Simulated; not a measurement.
```sh
dft run in.yaml --threads 2 --pin off --events-out ev --progress --plain --max-ram 4352MiB
```

```yaml
crystal:
  periodic: [false, false, false]
  atoms:
    - {symbol: N, position_ang: [-0.341941, -0.062245, -0.908250]}
    - {symbol: Ge, position_ang: [0.365170, 0.066480, 0.969934]}
    - {symbol: H, position_ang: [-0.235271, 0.818134, -1.412579]}
    - {symbol: H, position_ang: [-1.334226, -0.298816, -0.922242]}
    - {symbol: H, position_ang: [0.145861, -0.778516, -1.446572]}
    - {symbol: H, position_ang: [-0.511383, 1.174863, 1.533441]}
    - {symbol: H, position_ang: [1.821139, 0.420635, 0.707015]}
    - {symbol: H, position_ang: [0.090661, -1.340515, 1.479252]}
basis:
  gaussian: {orbitals: def2-TZVPP}
total_charge: 1
hamiltonian: {xc: pbe0, dispersion: d4}
output: {orbitals: {seedname: orbitals}}
```

Describe the molecule in this file.

The species is GeH6N(+). Its SMILES string is `[NH3+][GeH3]`. The point group is C3v. Coordination: 1 N tetrahedral; 1 Ge tetrahedral.

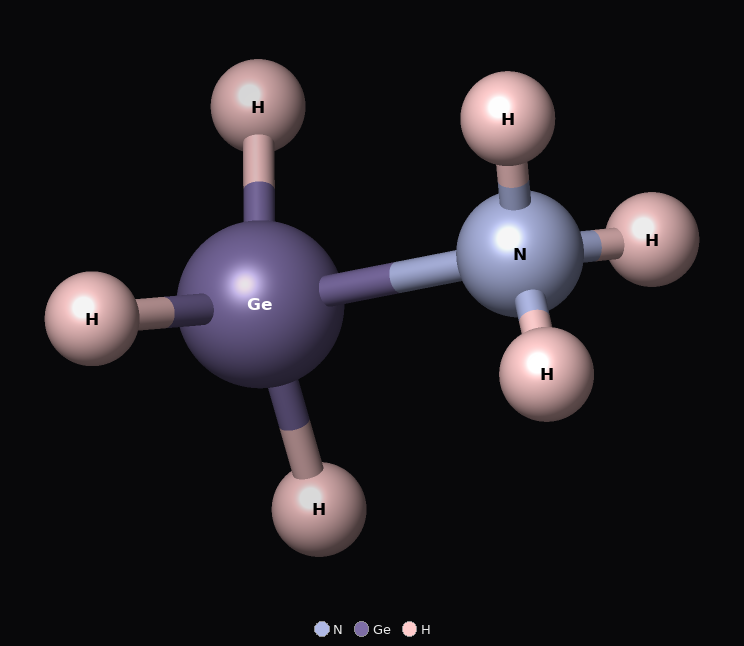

Time and hardware: the PBE0-D4/def2-TZVPP run behind this (8 atoms in its input) needed 2 s on 2 threads of Arm Neoverse V1. The host was shared, so the time is rough. The program was a development build.
